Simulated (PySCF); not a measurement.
**C4H9FO: NMR shielding calculation**

The run: NMR shielding calculation of C4H9FO, SMILES CCCOCF. Method and program: GIAO PBE0/pcSseg-1 NMR shielding, non-relativistic, gas phase (PySCF 2.14.0).

The geometry comes from this level: GFN2-xTB. Figures and captions count atoms from 1; the log counts them from 0 in places.

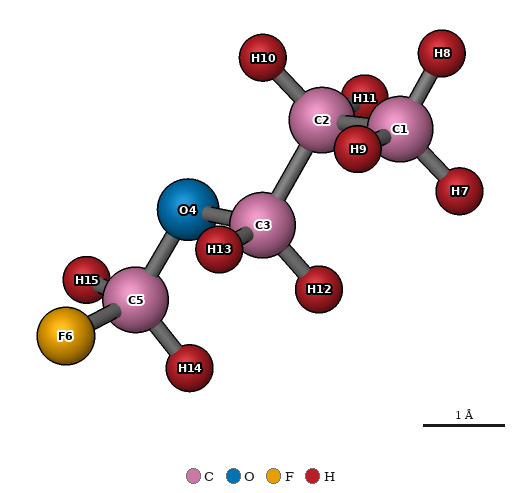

**Figure 1.** The structure (ball-and-stick view, seen at a tilt; atoms are numbered from 1 in the order of the input).

Summary

| quantity | value |
| --- | --- |
| outcome | converged |
| total energy | −332.498115 hartree |
| HOMO | −8.28 eV |
| LUMO | 1.49 eV |
| dipole moment | 1.77 D |
| isotropic shielding, C | 79.1 to 175.5 ppm |
| isotropic shielding, O | 238.1 ppm |
| isotropic shielding, F | 347.6 ppm |
| isotropic shielding, H | 25.9 to 30.9 ppm |
| hardware | 1 CPU thread, shared host |
| wall time | 18 s |
| peak memory | 0.73 GiB |

The input
```
{"job": {"kind": "nmr", "xc": "PBE0", "basis": "pcSseg-1"}, "charge": 0, "multiplicity": 1}
C      2.279695    -0.416346     0.108872
C      1.105618     0.553384     0.140660
C     -0.226849    -0.179564     0.062765
O     -1.276035     0.782607     0.149034
C     -2.525158     0.273766    -0.016767
F     -2.885347    -0.550384     1.032192
H      2.271746    -1.001001    -0.808474
H      3.218733     0.128309     0.161706
H      2.232349    -1.101610     0.952102
H      1.122876     1.133648     1.063717
H      1.169643     1.252639    -0.694416
H     -0.313593    -0.728687    -0.886785
H     -0.315991    -0.897947     0.887808
H     -2.627941    -0.349128    -0.923454
H     -3.234160     1.108305    -0.020666
```

The first line tells a small driver script what to run in PySCF; the rest is the geometry in Å.

Launch command:
```bash
OMP_NUM_THREADS=1 python <driver script> task.json out
```

The program's output
```
coarse grid: 12096 points
cycle   1  E = -332.3575485568  dE =  5.769e-01  |g| = 6.953e-01  |ddm| = 3.124e+00
cycle   2  E = -332.2936023595  dE =  6.395e-02  |g| = 9.461e-01  |ddm| = 1.007e+00
cycle   3  E = -332.4435452992  dE = -1.499e-01  |g| = 5.974e-02  |ddm| = 5.892e-01
cycle   4  E = -332.4440120144  dE = -4.667e-04  |g| = 3.375e-02  |ddm| = 5.350e-02
cycle   5  E = -332.4442395136  dE = -2.275e-04  |g| = 7.237e-03  |ddm| = 2.566e-02
cycle   6  E = -332.4442466249  dE = -7.111e-06  |g| = 3.115e-03  |ddm| = 5.904e-03
final grid: 115992 points
cycle   7  E = -332.4980884398  dE = -3.318e-05  |g| = 1.210e-02  |ddm| = 2.251e-02
cycle   8  E = -332.4980605298  dE =  2.791e-05  |g| = 1.759e-02  |ddm| = 1.657e-02
cycle   9  E = -332.4981147965  dE = -5.427e-05  |g| = 1.252e-03  |ddm| = 1.041e-02
cycle  10  E = -332.4981151312  dE = -3.347e-07  |g| = 2.472e-04  |ddm| = 1.124e-03
cycle  11  E = -332.4981151407  dE = -9.569e-09  |g| = 1.005e-04  |ddm| = 2.003e-04
cycle  12  E = -332.4981151421  dE = -1.412e-09  |g| = 2.024e-05  |ddm| = 6.322e-05
cycle  13  E = -332.4981151422  dE = -6.673e-11  |g| = 5.136e-06  |ddm| = 1.623e-05
```

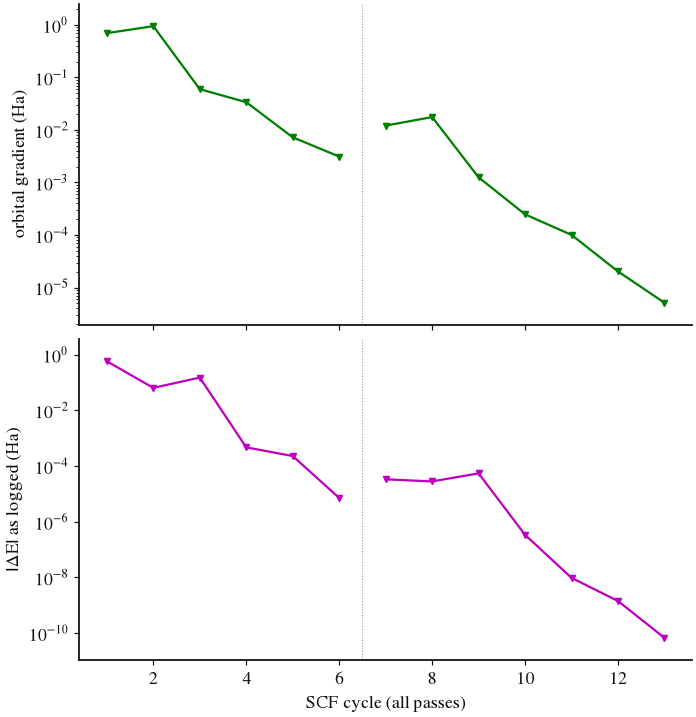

**Figure 2.** Convergence of the self-consistent field: orbital gradient and size of the energy change against the SCF cycle. The dotted line marks the change from a coarse to the final integration grid. The first 6 cycles use a coarse grid, the final grid takes over at cycle 7, and the field converges after 13 cycles in all.

```
converged SCF energy = -332.4981151422

GIAO shielding tensors (ppm)
atom      isotropic    diamagn.    paramagn.     s11        s22        s33       span
  0 C      175.475     246.784     -71.309    168.368    169.759    188.297     19.929
  1 C      159.780     246.960     -87.180    145.118    163.501    170.722     25.605
  2 C      110.704     248.332    -137.628     71.028    101.502    159.582     88.554
  3 O      238.056     397.343    -159.287    173.624    258.042    282.502    108.878
  4 C       79.124     237.847    -158.723     51.813     80.744    104.814     53.001
  5 F      347.642     473.862    -126.220    246.745    370.896    425.286    178.541
  6 H       30.921      29.670       1.251     26.647     28.981     37.134     10.487
  7 H       30.433      27.763       2.670     25.963     27.710     37.625     11.662
  8 H       30.862      29.522       1.340     26.530     29.030     37.025     10.496
  9 H       29.909      31.074      -1.165     25.392     29.446     34.888      9.496
 10 H       29.934      31.208      -1.274     25.499     29.321     34.982      9.483
 11 H       28.463      32.764      -4.302     25.090     28.928     31.371      6.281
 12 H       27.568      32.349      -4.781     22.563     29.264     30.876      8.314
 13 H       26.214      28.360      -2.146     21.889     26.723     30.029      8.140
 14 H       25.940      26.780      -0.840     21.292     26.005     30.523      9.231
```

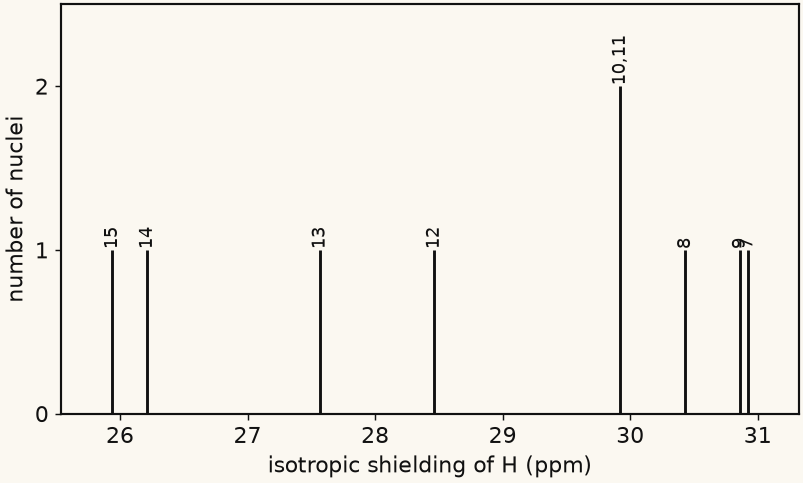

**Figure 3.** Isotropic shieldings of the hydrogen nuclei in this fixed geometry, labelled by atom number; shielding grows to the right, so chemical shift grows to the left. The least shielded is H15 (25.9 ppm), the most shielded H7 (30.9 ppm).

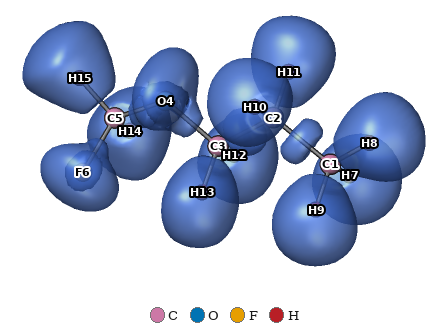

**Figure 4.** Isosurface of the ELF at 0.75 (blue), seen at a tilt. Core shells and regions of very low density are left out.

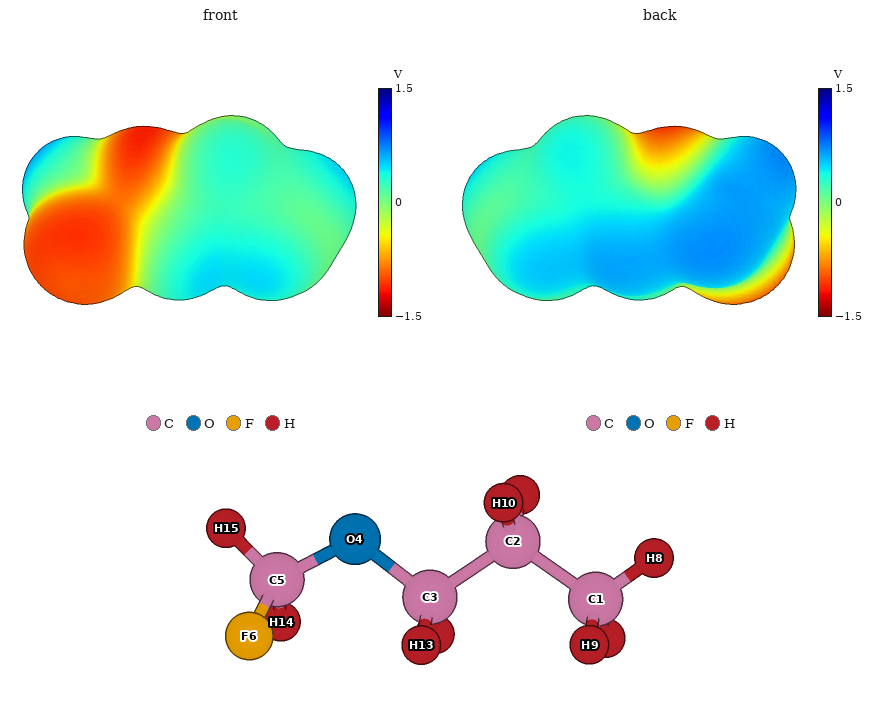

**Figure 5.** The electrostatic potential painted on the density surface at 0.001 e/bohr³, seen face on and from behind; the colour scale runs from red (negative) to blue (positive). The bare structure is drawn below in the same view. A positive charge is drawn to the negative regions and a negative charge to the positive ones.

Hardware used: one thread of Arm Neoverse V2. The machine was shared with other jobs.
